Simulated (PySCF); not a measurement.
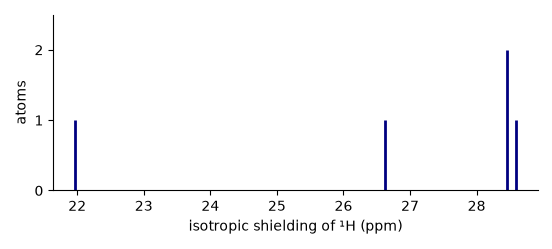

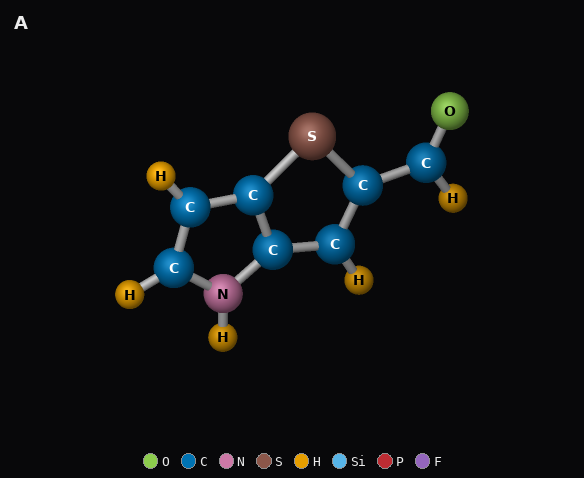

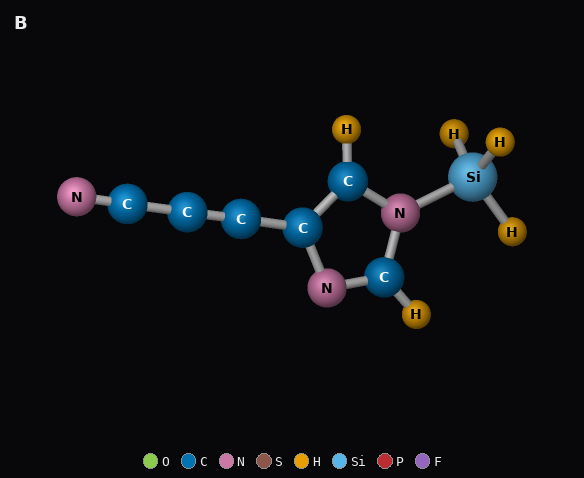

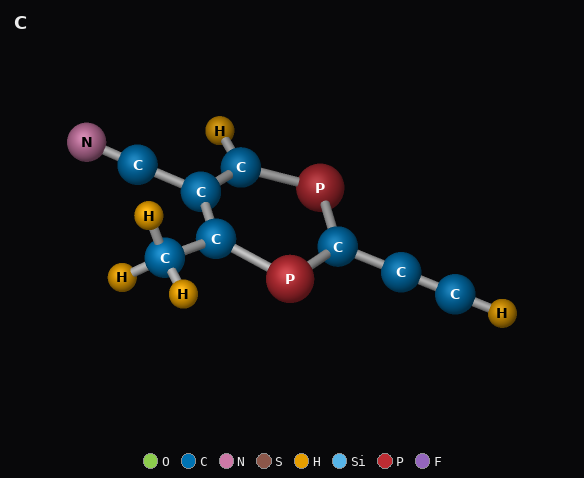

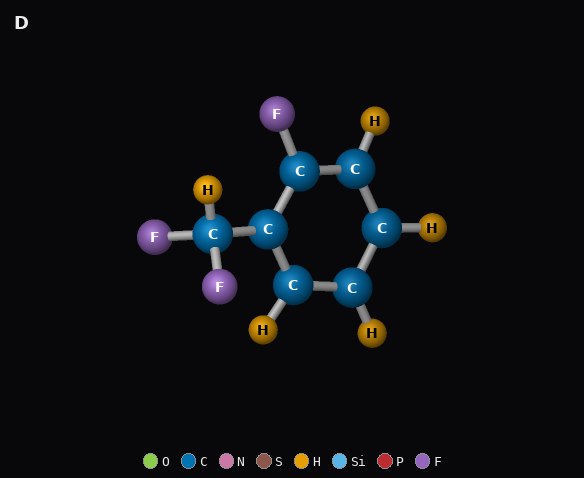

The sticks are computed shieldings of one of the molecules, for one fixed geometry (GFN2-xTB) with near-equal lines merged to their mean. Low shielding means a high chemical shift. Method: GIAO PBE0/pcSseg-1 NMR shielding, non-relativistic, gas phase (PySCF 2.14.0).

### Which molecule gives this pattern?

C, `C#Cc1pcc(C#N)c(C)p1`. Its 5 H atoms give lines at 21.97, 26.63, 28.46 (2 atoms), 28.59 ppm.

The geometry is semi-empirical. Around P, Si such bond lengths and angles can be off by a tenth of an ångström or more and by several degrees, and values that hang on the shape move with them.

Run times: 4 timed runs behind this (PBE0/pcSseg-1 NMR shielding; inputs of 15 to 16 atoms) took 36 to 48 s of wall time each, on one thread (processor not recorded).
